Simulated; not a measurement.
Run report: C$_{2}$Cl$_{2}$F$_{4}$, single-point calculation

System: C$_{2}$Cl$_{2}$F$_{4}$ (dichlorotetrafluoroethane), SMILES FC(F)(Cl)C(F)(F)Cl.
Method: HF/3-21G, RHF.

The geometry comes from this level: PBE0-D4/def2-TZVP.

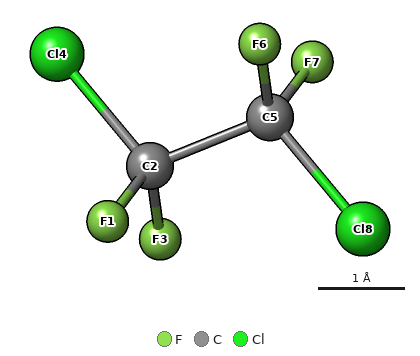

*The structure (ball-and-stick view, seen at a tilt; atoms are numbered from 1 in the order of the input).*

### The input
```yaml
basis:
  gaussian:
    orbitals: 3-21G.json
crystal:
  periodic: [false, false, false]
  atoms:
    - {symbol: F, position_ang: [0.267760, -1.567040, -0.724840]}
    - {symbol: C, position_ang: [-0.250750, -0.345590, -0.649700]}
    - {symbol: F, position_ang: [0.153990, 0.355720, -1.703640]}
    - {symbol: Cl, position_ang: [-2.005130, -0.446830, -0.644660]}
    - {symbol: C, position_ang: [0.250750, 0.345580, 0.649700]}
    - {symbol: F, position_ang: [-0.154030, -0.355670, 1.703660]}
    - {symbol: F, position_ang: [-0.267710, 1.567060, 0.724780]}
    - {symbol: Cl, position_ang: [2.005130, 0.446760, 0.644700]}
output: {orbitals: {seedname: orbitals}}
accuracy: high
hamiltonian:
  xc: hf
```

Hardware: 1 thread of Arm Neoverse V2, 24 GiB of memory available, shared host.

Launched with:
```bash
dft run in.yaml --threads 1 --pin off --max-ram 3480MiB --events-out events.jsonl --progress --plain --runs-dir runs
```

### What the program printed
```
Functional definition: HF
  name "HF"
  exchange = exact_x
  correlation = 0
1847 factors; integrals over basis functions are off by at most 4.3e-9 eV
mean field evaluation 1: about -37692.8032 eV, gradient 5.2e1 eV
mean field evaluation 2: about -37693.4121 eV, gradient 5.3e1 eV
mean field evaluation 4: about -37700.4094 eV, gradient 3.4e0 eV
mean field evaluation 8: about -37700.4842 eV, gradient 2.4e-1 eV
mean field evaluation 16: about -37700.4845 eV, gradient 2.2e-7 eV
mean field -37700.48451517 eV, -1385.4672516261 hartree, gradient 1.5e-8 eV, S^2 0.000000; 0 other end points of the search recorded, 0 dependent functions left out
reference -37700.48451517 eV, -1385.4672516261 hartree; 41, 41 occupied and 39, 39 virtual orbitals, 1847 factors
Total energy: -37700.48451517 eV, -1385.4672516261 hartree
```

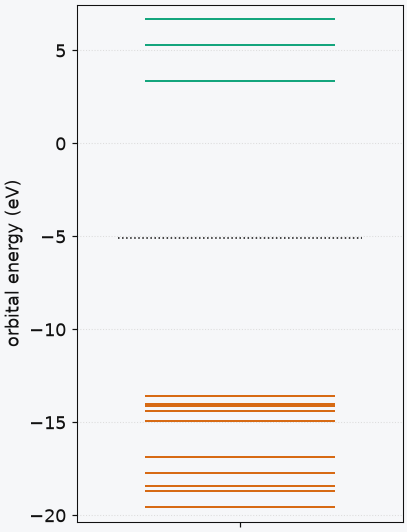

*Orbital energies near the frontier; the dotted line parts filled from empty levels, and levels within 0.02 eV of each other stand side by side.*

Highest filled −13.58 eV, lowest empty 3.36 eV, 16.94 eV apart.

### Summary

```json
{"quantity": "outcome", "value": "converged"}
{"quantity": "total energy", "value": "−1385.467252 hartree"}
{"quantity": "basis functions", "value": "80"}
{"quantity": "SCF solution under orbital rotations", "value": "stable"}
{"quantity": "HOMO", "value": "−13.58 eV"}
{"quantity": "LUMO", "value": "3.36 eV"}
{"quantity": "wall time", "value": "2.3 s"}
{"quantity": "peak memory", "value": "0.26 GiB"}
```
